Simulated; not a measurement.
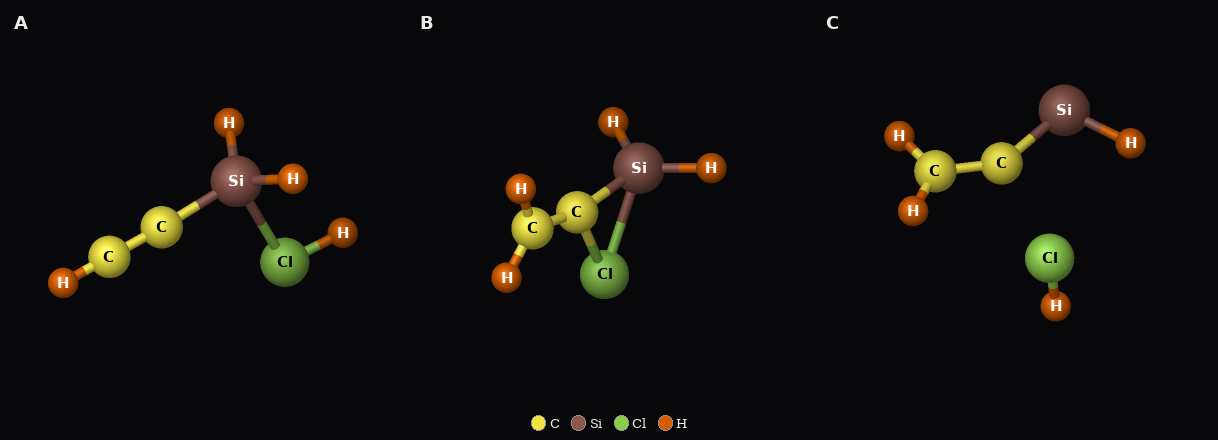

3 stationary structures of one formula. The species has charge +1 and is a spin singlet. Geometries: PBE-D4/def2-SVP. Electronic energies: PBE-D4/def2-SVP, without zero-point energy. No frequency run is at hand to confirm each as a minimum. Each is one conformer, not always the lowest.

> Rank them by energy, lowest first.

B is lowest (Cs); A lies 11.9 kcal/mol above it, C lies 42.5 kcal/mol above it (C1).

Run times: 3 timed runs behind this (inputs of 8 atoms) needed 20 to 91 s of wall time each, on 2 threads of Arm Neoverse V1. The hosts were shared, and the program was a development build.
